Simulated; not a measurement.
## Nudged elastic band, with input and output: GaNH4

The run: nudged elastic band of GaNH4. Method and program: RKS BHLYP/def2-SVP.

It belongs to a series of runs on one base structure; here: band between the two ends.

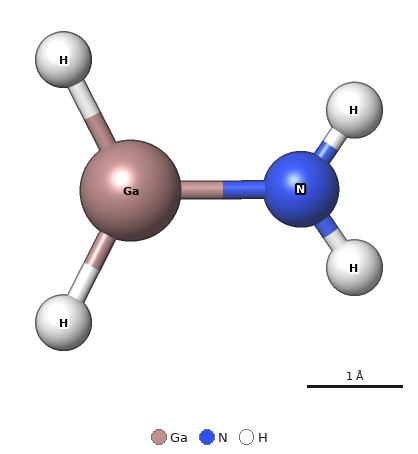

*The starting structure (ball-and-stick view, seen at a tilt). Sticks mark near contacts.*

### Input file
```yaml
crystal:
  periodic: [false, false, false]
  atoms:
    - { symbol: Ga, position_ang: [0.564166, 0.030232, 0.054464] }
    - { symbol: "N", position_ang: [0.978893, -0.033775, 1.812726] }
    - { symbol: H, position_ang: [0.303822, -0.130797, 2.552152] }
    - { symbol: H, position_ang: [1.914485, 0.02271, 2.177813] }
    - { symbol: H, position_ang: [1.746192, 0.183915, -0.949825] }
    - { symbol: H, position_ang: [-0.944158, -0.072286, -0.32463] }
basis:
  gaussian: { orbitals: def2-SVP }
hamiltonian:
  xc: { name: BHLYP }
neb:
  order_check: false
  images: 7
  f_tol: 0.05
  max_iterations: 60
  final_atoms:
    - { symbol: Ga, position_ang: [-0.48761287, -1.20876815, 0.2625798] }
    - { symbol: "N", position_ang: [1.21223387, 0.12799431, 1.34210518] }
    - { symbol: H, position_ang: [0.82809391, 0.59002697, 2.15819822] }
    - { symbol: H, position_ang: [1.99568184, -0.42927094, 1.65932377] }
    - { symbol: H, position_ang: [1.56064247, 0.84585896, 0.71998167] }
    - { symbol: H, position_ang: [-0.54563923, 0.07415785, -0.81948864] }
  initial_path:
    images:
      - { positions_ang: [[0.564166, 0.030232, 0.054464], [0.978893, -0.033775, 1.812726], [0.303822, -0.130797, 2.552152], [1.914485, 0.02271, 2.177813], [1.746192, 0.183915, -0.949825], [-0.944158, -0.072286, -0.32463]] }
      - { positions_ang: [[0.42442433, 0.02575955, 0.03976153], [1.08015247, -0.02787075, 1.76431611], [0.35332655, -0.16777893, 2.44960973], [2.00080129, 0.07967009, 2.17239533], [1.75025604, 0.13731653, -0.66062265], [-1.04556068, -0.04709749, -0.44276005]] }
      - { positions_ang: [[0.28468266, 0.0212871, 0.02505906], [1.18141193, -0.0219665, 1.71590623], [0.40283111, -0.20476086, 2.34706745], [2.08711758, 0.13663017, 2.16697767], [1.75432009, 0.09071807, -0.37142031], [-1.14696337, -0.02190897, -0.56089011]] }
      - { positions_ang: [[0.14494099, 0.01681464, 0.01035659], [1.2826714, -0.01606226, 1.66749634], [0.45233566, -0.24174279, 2.24452518], [2.17343387, 0.19359026, 2.16156], [1.75838413, 0.0441196, -0.08221796], [-1.24836605, 0.00327954, -0.67902016]] }
      - { positions_ang: [[0.00519931, 0.01234219, -0.00434588], [1.38393086, -0.01015801, 1.61908646], [0.50184021, -0.27872472, 2.14198291], [2.25975016, 0.25055034, 2.15614233], [1.76244817, -0.00247886, 0.20698439], [-1.34976873, 0.02846806, -0.79715021]] }
      - { positions_ang: [[-0.11800373, -0.29293539, 0.06238554], [1.34100662, 0.02438007, 1.54984114], [0.58340364, -0.0615368, 2.14603674], [2.19373308, 0.08059502, 2.03193769], [1.71199675, 0.20960559, 0.33523371], [-1.14873636, 0.03989051, -0.80273482]] }
      - { positions_ang: [[-0.24120678, -0.59821298, 0.12911696], [1.29808237, 0.05891815, 1.48059582], [0.66496706, 0.15565113, 2.15009057], [2.127716, -0.0893603, 1.90773305], [1.66154532, 0.42169005, 0.46348303], [-0.94770398, 0.05131296, -0.80831942]] }
      - { positions_ang: [[-0.36440982, -0.90349057, 0.19584838], [1.25515812, 0.09345623, 1.4113505], [0.74653048, 0.37283905, 2.15414439], [2.06169892, -0.25931562, 1.78352841], [1.6110939, 0.63377451, 0.59173235], [-0.74667161, 0.0627354, -0.81390403]] }
      - { positions_ang: [[-0.48761287, -1.20876815, 0.2625798], [1.21223387, 0.12799431, 1.34210518], [0.82809391, 0.59002697, 2.15819822], [1.99568184, -0.42927094, 1.65932377], [1.56064247, 0.84585896, 0.71998167], [-0.54563923, 0.07415785, -0.81948864]] }
```

Machine: 1 thread of Arm Neoverse V2, 24 GiB of memory available, shared host.

Command:
```bash
dft run input.yaml --threads 1 --pin off --max-ram 2048MiB --backend cpu --events-out ev --progress --plain --runs-dir out
```

### What the program printed
```
Engine: dft, aarch64-unknown-linux-gnu
Functional definition: BHLYP
  parameter a = 0.5
  exchange = (1 - a)*b88_x + a*exact_x
  correlation = lyp_c
718 factors; integrals over basis functions are off by at most 3.5e-4 eV
mean field evaluation 1: about -53919.1887 eV, gradient 4.8e1 eV
mean field evaluation 2: about -53914.3674 eV, gradient 6.4e1 eV
mean field evaluation 4: about -53923.7090 eV, gradient 6.7e-1 eV
mean field evaluation 8: about -53923.7256 eV, gradient 7.1e-2 eV
mean field -53923.72561277 eV, -1981.6603654552 hartree, gradient 2.1e-5 eV, S^2 0.000000; 0 other end points of the search recorded, 0 dependent functions left out
the calculation of the forces begins
reference -53923.72576244 eV, -1981.6603709556 hartree; 21, 21 occupied and 45, 45 virtual orbitals, 718 factors
718 factors; integrals over basis functions are off by at most 1.1e-3 eV
mean field evaluation 16: about -53920.1277 eV, gradient 3.8e1 eV
mean field -53923.08523883 eV, -1981.6368321472 hartree, gradient 4.0e-5 eV, S^2 0.000000; 0 other end points of the search recorded, 0 dependent functions left out
[... from here on the field's lines of each further geometry are left out, up to the last ...]
NEB iter   1: max|band force component| = 6.949e0 eV/Å  barrier→ = 6.7150 eV  barrier← = 6.0746 eV  Δτ_max = 0.2000 Å  (246 SCF iters)
NEB iter   2: max|band force component| = 3.280e0 eV/Å  barrier→ = 4.6118 eV  barrier← = 3.9714 eV  Δτ_max = 0.2000 Å  (217 SCF iters)
NEB iter   3: max|band force component| = 4.988e0 eV/Å  barrier→ = 3.5079 eV  barrier← = 2.8675 eV  Δτ_max = 0.0998 Å  (214 SCF iters)
NEB iter   4: max|band force component| = 2.452e0 eV/Å  barrier→ = 3.3338 eV  barrier← = 2.6934 eV  Δτ_max = 0.1990 Å  (209 SCF iters)
NEB iter   5: max|band force component| = 2.052e0 eV/Å  barrier→ = 3.1924 eV  barrier← = 2.5520 eV  Δτ_max = 0.1999 Å  (210 SCF iters)
NEB iter   6: max|band force component| = 6.000e0 eV/Å  barrier→ = 3.4644 eV  barrier← = 2.8240 eV  Δτ_max = 0.1004 Å  (208 SCF iters)
NEB iter   7: max|band force component| = 3.757e0 eV/Å  barrier→ = 3.4404 eV  barrier← = 2.8000 eV  Δτ_max = 0.1026 Å  (210 SCF iters)
NEB iter   8: max|band force component| = 1.670e0 eV/Å  barrier→ = 3.1230 eV  barrier← = 2.4826 eV  Δτ_max = 0.1982 Å  (207 SCF iters)
NEB iter   9: max|band force component| = 2.559e0 eV/Å  barrier→ = 2.1255 eV  barrier← = 1.4852 eV  Δτ_max = 0.1009 Å  (198 SCF iters)
NEB iter  10: max|band force component| = 2.256e0 eV/Å  barrier→ = 2.1362 eV  barrier← = 1.4958 eV  Δτ_max = 0.0999 Å  (207 SCF iters)
NEB iter  11: max|band force component| = 1.496e0 eV/Å  barrier→ = 2.0518 eV  barrier← = 1.4114 eV  Δτ_max = 0.0998 Å  (201 SCF iters)
NEB iter  12: max|band force component| = 2.128e0 eV/Å  barrier→ = 1.8915 eV  barrier← = 1.2511 eV  CI = image 2  Δτ_max = 0.1989 Å  (200 SCF iters)
NEB iter  13: max|band force component| = 2.242e0 eV/Å  barrier→ = 2.6704 eV  barrier← = 2.0300 eV  CI = image 2  Δτ_max = 0.1003 Å  (206 SCF iters)
NEB iter  14: max|band force component| = 2.001e0 eV/Å  barrier→ = 2.9947 eV  barrier← = 2.3544 eV  CI = image 2  Δτ_max = 0.2000 Å  (207 SCF iters)
NEB iter  15: max|band force component| = 1.498e0 eV/Å  barrier→ = 3.3172 eV  barrier← = 2.6769 eV  CI = image 2  Δτ_max = 0.2000 Å  (205 SCF iters)
NEB iter  16: max|band force component| = 1.368e0 eV/Å  barrier→ = 3.1668 eV  barrier← = 2.5264 eV  CI = image 2  Δτ_max = 0.2000 Å  (199 SCF iters)
NEB iter  17: max|band force component| = 8.978e-1 eV/Å  barrier→ = 3.0829 eV  barrier← = 2.4425 eV  CI = image 2  Δτ_max = 0.1980 Å  (205 SCF iters)
NEB iter  18: max|band force component| = 6.652e-1 eV/Å  barrier→ = 3.0654 eV  barrier← = 2.4250 eV  CI = image 2  Δτ_max = 0.1537 Å  (206 SCF iters)
NEB iter  19: max|band force component| = 3.151e-1 eV/Å  barrier→ = 3.0490 eV  barrier← = 2.4087 eV  CI = image 2  Δτ_max = 0.1413 Å  (202 SCF iters)
NEB iter  20: max|band force component| = 1.872e-1 eV/Å  barrier→ = 3.0397 eV  barrier← = 2.3993 eV  CI = image 2  Δτ_max = 0.1955 Å  (194 SCF iters)
NEB iter  21: max|band force component| = 2.382e-1 eV/Å  barrier→ = 3.0381 eV  barrier← = 2.3977 eV  CI = image 2  Δτ_max = 0.1005 Å  (190 SCF iters)
NEB iter  22: max|band force component| = 1.782e-1 eV/Å  barrier→ = 3.0369 eV  barrier← = 2.3965 eV  CI = image 2  Δτ_max = 0.1012 Å  (197 SCF iters)
NEB iter  23: max|band force component| = 2.920e-1 eV/Å  barrier→ = 3.0363 eV  barrier← = 2.3959 eV  CI = image 2  Δτ_max = 0.0501 Å  (197 SCF iters)
NEB iter  24: max|band force component| = 1.445e-1 eV/Å  barrier→ = 3.0361 eV  barrier← = 2.3958 eV  CI = image 2  Δτ_max = 0.1010 Å  (187 SCF iters)
NEB iter  25: max|band force component| = 2.069e-1 eV/Å  barrier→ = 3.0361 eV  barrier← = 2.3957 eV  CI = image 2  Δτ_max = 0.0505 Å  (192 SCF iters)
NEB iter  26: max|band force component| = 7.300e-2 eV/Å  barrier→ = 3.0361 eV  barrier← = 2.3957 eV  CI = image 2  Δτ_max = 0.0707 Å  (187 SCF iters)
NEB iter  27: max|band force component| = 5.372e-2 eV/Å  barrier→ = 3.0361 eV  barrier← = 2.3957 eV  CI = image 2  Δτ_max = 0.0700 Å  (178 SCF iters)
NEB iter  28: max|band force component| = 6.228e-2 eV/Å  barrier→ = 3.0361 eV  barrier← = 2.3957 eV  CI = image 2  Δτ_max = 0.0358 Å  (177 SCF iters)
NEB iter  29: max|band force component| = 5.033e-2 eV/Å  barrier→ = 3.0361 eV  barrier← = 2.3957 eV  CI = image 2  Δτ_max = 0.0355 Å  (164 SCF iters)
NEB iter  30: max|band force component| = 2.069e-1 eV/Å  barrier→ = 3.0361 eV  barrier← = 2.3957 eV  CI = image 2  Δτ_max = 0.0178 Å  (167 SCF iters)
the calculation of the forces begins
reference -53922.62519109 eV, -1981.6199257043 hartree; 21, 21 occupied and 45, 45 virtual orbitals, 713 factors
718 factors; integrals over basis functions are off by at most 8.6e-4 eV
mean field evaluation 1664: about -53920.6887 eV, gradient 4.2e-1 eV
mean field -53920.68953151 eV, -1981.5487915270 hartree, gradient 1.6e-5 eV, S^2 0.000000; 1 other end points of the search recorded, 0 dependent functions left out
the calculation of the forces begins
reference -53920.68967682 eV, -1981.5487968669 hartree; 21, 21 occupied and 45, 45 virtual orbitals, 718 factors
NEB iter  31: max|band force component| = 3.733e-2 eV/Å  barrier→ = 3.0361 eV  barrier← = 2.3957 eV  CI = image 2  Δτ_max = 0.0000 Å  (336 SCF iters)
```

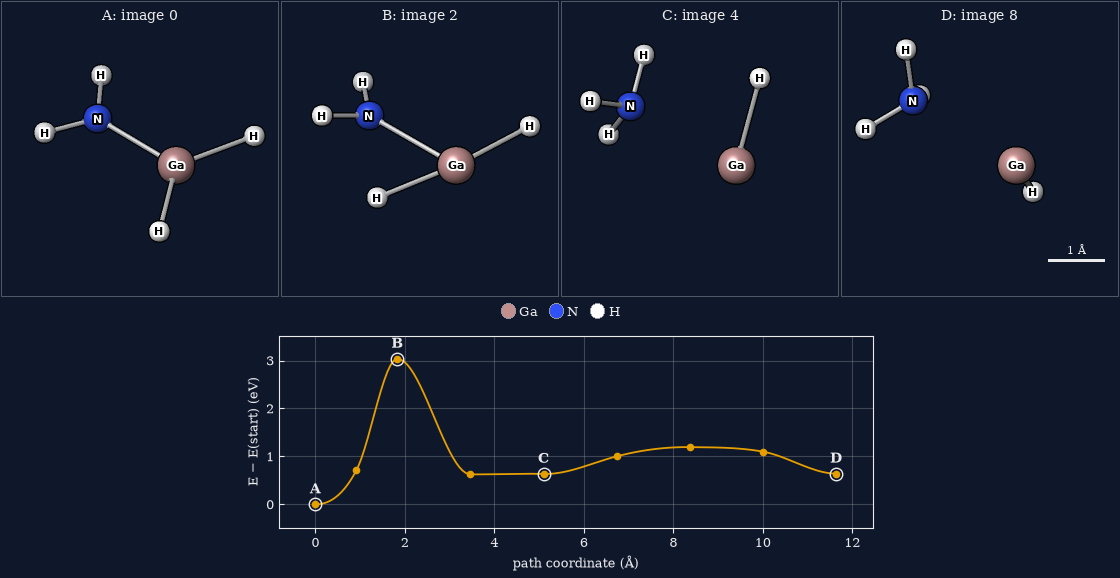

*Images of the last band (counted from 0; ball-and-stick, seen at a tilt) above the energy along the path; the line is a cubic interpolation that uses the forces.*

The highest image is number 2, 3.036 eV above the start and 2.396 eV above the end (the climbing image); the end lies 0.640 eV above the start. A further maximum stands at image 6, 1.195 eV from the start, so the path isn't one elementary step. The path is 11.64 Å long. The band converged in 31 iterations.

```
Total energy: -53920.68967682 eV, -1981.5487968669 hartree
Atom 0 at     0.364406     0.386707    -0.278626 Å, force    -0.000003     0.000044    -0.000060 eV/Å
Atom 1 at     1.059161    -0.046728     1.535067 Å, force     0.000024    -0.000020     0.000256 eV/Å
Atom 2 at     0.711965    -0.617734     2.304232 Å, force    -0.000043    -0.000014    -0.000062 eV/Å
Atom 3 at     1.845128     0.502403     1.857625 Å, force     0.000014     0.000024    -0.000090 eV/Å
Atom 4 at     1.774067    -0.314847     0.237549 Å, force     0.000033    -0.000017    -0.000038 eV/Å
Atom 5 at    -1.191328     0.090198    -0.333147 Å, force    -0.000026    -0.000017    -0.000007 eV/Å
Dipole moment:     0.079854    -0.040333     0.356295 e Å
this run last wrote the band of iteration 31 to [file]
```

### The last band as extended XYZ (Å, eV, eV/Å)
```
6
Properties=species:S:1:pos:R:3:forces:R:3 image=0 energy=-53923.72561
Ga    0.5642    0.0302    0.0545   -0.0006   0.0016  -0.0047
N     0.9789   -0.0338    1.8127   -0.0010  -0.0006   0.0024
H     0.3038   -0.1308    2.5522   -0.0007  -0.0001   0.0012
H     1.9145    0.0227    2.1778    0.0029   0.0001   0.0014
H     1.7462    0.1839   -0.9498   -0.0004  -0.0005   0.0000
H    -0.9442   -0.0723   -0.3246   -0.0002  -0.0005  -0.0002
6
Properties=species:S:1:pos:R:3:forces:R:3 image=1 energy=-53923.01720
Ga    0.4151    0.1339    0.0028    0.1090  -0.5735   0.6216
N     0.9306    0.0135    1.7370   -0.2825   0.1399   0.4472
H     0.5556   -0.4975    2.5092   -0.3441   0.2860   0.4633
H     1.8709    0.3280    1.9134    0.0660  -0.3822   0.1118
H     1.8748   -0.0872   -0.4227    0.2181   0.4895  -1.4667
H    -1.0835    0.1093   -0.4170    0.2335   0.0403  -0.1772
6
Properties=species:S:1:pos:R:3:forces:R:3 image=2 energy=-53920.68953
Ga    0.3644    0.3867   -0.2786    0.0000   0.0000  -0.0001
N     1.0592   -0.0467    1.5351    0.0000   0.0000   0.0003
H     0.7120   -0.6177    2.3042    0.0000   0.0000  -0.0001
H     1.8451    0.5024    1.8576    0.0000   0.0000  -0.0001
H     1.7741   -0.3148    0.2375    0.0000   0.0000   0.0000
H    -1.1913    0.0902   -0.3331    0.0000   0.0000   0.0000
6
Properties=species:S:1:pos:R:3:forces:R:3 image=3 energy=-53923.09847
Ga    0.1614    0.0581   -0.8477   -0.0031  -0.0029  -0.0058
N     1.2689   -0.1356    1.2603    0.0032   0.0003  -0.0013
H     0.7194   -0.7119    1.8861    0.0016  -0.0037  -0.0060
H     1.3354    0.7792    1.6902   -0.0058   0.0030  -0.0031
H     2.2017   -0.5235    1.2092    0.0038  -0.0017   0.0102
H    -1.1235    0.5337    0.1246    0.0003   0.0050   0.0060
6
Properties=species:S:1:pos:R:3:forces:R:3 image=4 energy=-53923.09036
Ga   -0.4339   -0.6887   -0.3219   -0.0184   0.0030  -0.0077
N     1.2141   -0.1452    1.3245   -0.0034  -0.0030  -0.0056
H     1.3526   -0.8729    2.0136    0.0138   0.0034   0.0051
H     0.9582    0.7094    1.8017    0.0074  -0.0039   0.0199
H     2.1070    0.0177    0.8738   -0.0098   0.0076   0.0000
H    -0.6346    0.9797   -0.3690    0.0105  -0.0071  -0.0118
6
Properties=species:S:1:pos:R:3:forces:R:3 image=5 energy=-53922.72299
Ga   -1.4813   -0.5980   -0.2733    0.0972  -0.0294   0.2586
N     1.3020   -0.0065    1.6446   -0.1355  -0.0478  -0.0259
H     1.9134   -0.7035    2.0494   -0.0149   0.0022  -0.0162
H     1.4819    0.8592    2.1373   -0.0584  -0.0274  -0.0050
H     1.6003    0.1394    0.6897    0.0266   0.0076  -0.0343
H    -0.2528    0.3095   -0.9251    0.0851   0.0948  -0.1773
6
Properties=species:S:1:pos:R:3:forces:R:3 image=6 energy=-53922.53069
Ga   -1.7378   -0.6856   -1.3386    0.0068  -0.0003  -0.0035
N     1.9853    0.1651    1.6950    0.0043  -0.0039  -0.0074
H     1.5702   -0.3069    2.4884    0.0010   0.0026   0.0020
H     1.8485    1.1542    1.8609    0.0013  -0.0008   0.0019
H     1.3985   -0.0641    0.9014   -0.0081   0.0026   0.0015
H    -0.5013   -0.2627   -0.2845   -0.0053  -0.0002   0.0055
6
Properties=species:S:1:pos:R:3:forces:R:3 image=7 energy=-53922.62504
Ga   -1.0697   -1.3566   -0.6990    0.0564  -0.0574   0.0931
N     1.4410    0.0159    1.7293   -0.0521  -0.0267  -0.0348
H     1.1481    0.6043    2.4991    0.0036  -0.0311   0.0107
H     2.4279    0.1976    1.5970    0.0015  -0.0502   0.0184
H     0.9764    0.3784    0.9060   -0.0103   0.0865  -0.0500
H    -0.3603    0.1604   -0.7097    0.0009   0.0789  -0.0374
6
Properties=species:S:1:pos:R:3:forces:R:3 image=8 energy=-53923.08524
Ga   -0.4876   -1.2088    0.2626    0.0166   0.0033   0.0087
N     1.2122    0.1280    1.3421   -0.0094  -0.0097  -0.0052
H     0.8281    0.5900    2.1582    0.0006  -0.0063  -0.0215
H     1.9957   -0.4293    1.6593   -0.0132   0.0127  -0.0001
H     1.5606    0.8459    0.7200    0.0065  -0.0079   0.0072
H    -0.5456    0.0742   -0.8195   -0.0011   0.0079   0.0110
```

### Summary

```json
{"quantity": "outcome", "value": "converged"}
{"quantity": "highest image above the start", "value": "3.036 eV"}
{"quantity": "highest image above the end", "value": "2.396 eV"}
{"quantity": "wall time", "value": "5.7 min"}
{"quantity": "peak memory", "value": "0.12 GiB"}
```

### Notes

Whether the highest image is a saddle point, and of what order, was not checked.
